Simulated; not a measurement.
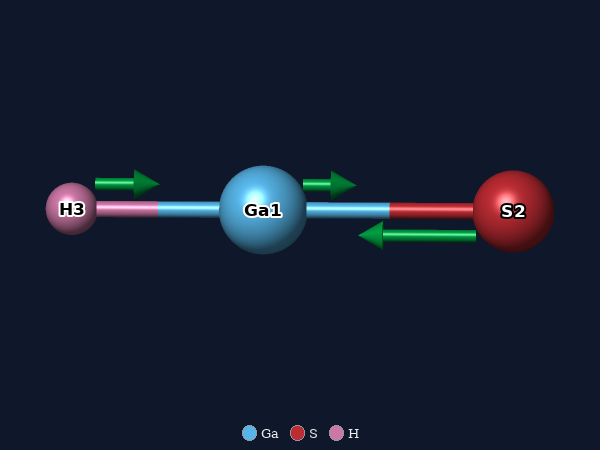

The arrows show one normal mode. Harmonic vibrations computed with RKS PBE0-D4/def2-TZVP at a stationary point of the same level.

What kind of motion is it?

Answer. Mostly Ga–S stretching.

At what wavenumber does it lie?

Answer. 577 cm⁻¹; it is mode 3 of 4 counted from the lowest.

Run time: the PBE0-D4/def2-TZVP vibrational analysis behind this (3 atoms in its input) took 33 s on 4 threads of Intel Xeon at 2.5 GHz. The host was shared, so the time is rough. The program was a development build.
